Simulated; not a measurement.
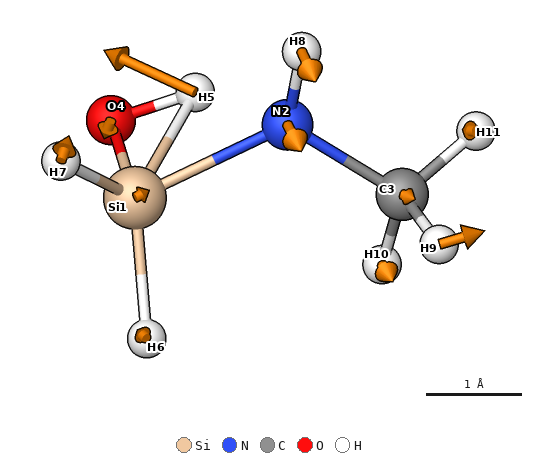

This is a relaxation of CH7NOSi (started from a transition state, displaced along its imaginary mode). The starting structure is drawn; orange arrows show the displacements, at their true length. The two geometries are superimposed by the best rigid fit.

A ball-and-stick model, seen at a tilt.

The calculation used RKS PBE0-D4/def2-TZVP. Set-up: force threshold 0.005 eV/Å; at most 200 steps.

Which element moves most?

Hydrogen: up to 1.18 Å, against 0.53 Å for nitrogen.

What happened in the run?

The energy falls by 1.273 eV in 21 accepted moves (24 points after the start). The largest force component goes from 2.9 to 0.002 eV/Å. The line search rejected the trial steps at points 10, 12, 20 of the run, counted from 0. The largest move after the best rigid fit is that of H5, 1.18 Å. Largest moves by element: H 1.18 Å, N 0.53 Å, O 0.27 Å, Si 0.19 Å, C 0.19 Å. Among the contacts that change: N2–H5 1.554 → 3.147 Å, Si1–H5 1.745 → 2.256 Å, Si1–N2 1.781 → 1.703 Å, Si1–O4 1.631 → 1.651 Å. Among the angles between lasting bonds that change: Si1–O4–H5 80.2° → 117.2°, N2–Si1–O4 84.9° → 116.3°, O4–Si1–H6 119.0° → 102.1°. Among other motions, groups turn about Si1–O4 by about 60°.

Run time: the PBE0-D4/def2-TZVP run behind this (11 atoms in its input) took 60 s (wall time) on 4 threads (processor not recorded). The program was a development build.
